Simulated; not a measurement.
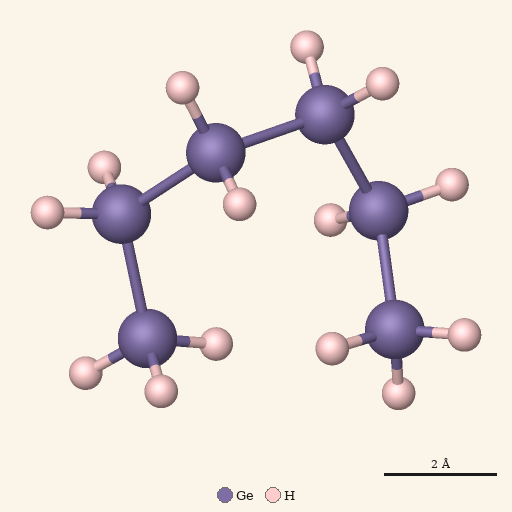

Starting structure of Ge₆H₁₄. A ball-and-stick model, seen at a tilt.

The start comes from GFN2-xTB.

These are results of an electronic-structure code, RKS PBE0-D4/def2-TZVP, not measurements.

Input
```yaml
crystal:
  periodic: [false, false, false]
  atoms:
    - {symbol: Ge, position_ang: [-2.075050, 1.814610, -0.562570]}
    - {symbol: Ge, position_ang: [-2.470480, -0.532520, -0.607930]}
    - {symbol: Ge, position_ang: [-0.583160, -1.936780, -1.073580]}
    - {symbol: Ge, position_ang: [1.016170, -2.137330, 0.700130]}
    - {symbol: Ge, position_ang: [1.723030, -0.043880, 1.631170]}
    - {symbol: Ge, position_ang: [2.328720, 1.651660, 0.076010]}
    - {symbol: H, position_ang: [-3.303940, 2.624220, -0.272710]}
    - {symbol: H, position_ang: [-1.066310, 2.219880, 0.476840]}
    - {symbol: H, position_ang: [-1.538220, 2.354860, -1.855420]}
    - {symbol: H, position_ang: [-3.079750, -0.941800, 0.717820]}
    - {symbol: H, position_ang: [-3.595400, -0.833840, -1.575250]}
    - {symbol: H, position_ang: [0.124810, -1.409130, -2.307550]}
    - {symbol: H, position_ang: [-1.043050, -3.301600, -1.544900]}
    - {symbol: H, position_ang: [2.211450, -2.938460, 0.224550]}
    - {symbol: H, position_ang: [0.459130, -3.018840, 1.799630]}
    - {symbol: H, position_ang: [0.615600, 0.483150, 2.522520]}
    - {symbol: H, position_ang: [2.847640, -0.258140, 2.621780]}
    - {symbol: H, position_ang: [1.466170, 1.641270, -1.155870]}
    - {symbol: H, position_ang: [2.229270, 3.045260, 0.619530]}
    - {symbol: H, position_ang: [3.733360, 1.517410, -0.434210]}
basis:
  gaussian: {orbitals: def2-TZVP}
hamiltonian: {xc: pbe0, dispersion: d4}
relax: {f_tol: 0.005, max_steps: 150}
```

Where does the relaxation end?

Answer. Over 23 accepted moves (24 points after the start) the energy falls by 7.11 kcal/mol. Largest force component: 0.72 eV/Å at the start, 0.0029 eV/Å at the end. The line search rejected the trial step at point 17 of the run, counted from 0. The largest move after the best rigid fit is that of H16, 0.47 Å. Largest moves by element: H 0.47 Å, Ge 0.23 Å. Some distances before and after: Ge1–Ge2 2.381 → 2.424 Å, Ge1–H7 1.500 → 1.538 Å, Ge2–Ge3 2.398 → 2.428 Å, Ge2–H11 1.514 → 1.541 Å. Bond angles that change, for instance: Ge4–Ge5–Ge6 116.3° → 109.2°, H12–Ge3–H13 101.6° → 107.9°, Ge2–Ge3–Ge4 115.5° → 110.1°.

Step by step:

```tsv
step	E − E(0), kcal/mol	largest force component, eV/Å	note
0	0.00	0.7219	
1	-5.89	0.1881	
2	-6.60	0.0456	
3	-6.84	0.0468	
4	-6.96	0.0756	
5	-7.02	0.0842	
6	-7.05	0.0504	
7	-7.08	0.0269	
8	-7.08	0.0324	
9	-7.09	0.0260	
10	-7.09	0.0152	
11	-7.10	0.0094	
12	-7.10	0.0078	
13	-7.10	0.0079	
14	-7.10	0.0178	
15	-7.10	0.0200	
16	-7.11	0.0177	
17	-7.10	0.0206	rejected
18	-7.11	0.0178	
19	-7.11	0.0137	
20	-7.11	0.0073	
21	-7.11	0.0067	
22	-7.11	0.0032	
23	-7.11	0.0024	
24	-7.11	0.0029
```

The structure at the end:

```xyz
20

Ge   -1.9955    1.8471   -0.5270
Ge   -2.4062   -0.5406   -0.4443
Ge   -0.4915   -1.8452   -1.1718
Ge    1.0569   -2.1511    0.6696
Ge    1.5008    0.0028    1.6901
Ge    2.2795    1.5458   -0.0088
H    -3.2936    2.6181   -0.2323
H    -0.9400    2.2587    0.5119
H    -1.4900    2.2449   -1.9230
H    -2.7762   -0.9478    0.9951
H    -3.6179   -0.8572   -1.3426
H     0.2167   -1.1081   -2.3239
H    -0.9634   -3.2119   -1.7047
H     2.3747   -2.7688    0.1646
H     0.4369   -3.1155    1.6983
H     0.1974    0.5293    2.3190
H     2.5515   -0.1216    2.8092
H     1.3687    1.4626   -1.2455
H     2.2845    2.9956    0.5021
H     3.7068    1.1629   -0.4358
```

The end point in the same view:

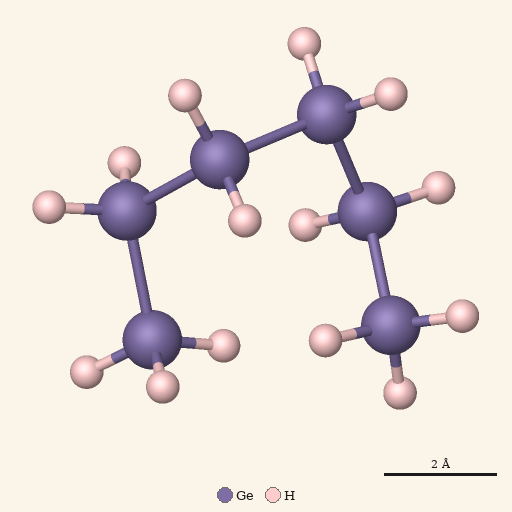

Timing: the PBE0-D4/def2-TZVP relaxation behind this (20 atoms in its input) needed 34 s of wall time on one NVIDIA H100 GPU, with 11 threads (processor not recorded). The program was a development build.
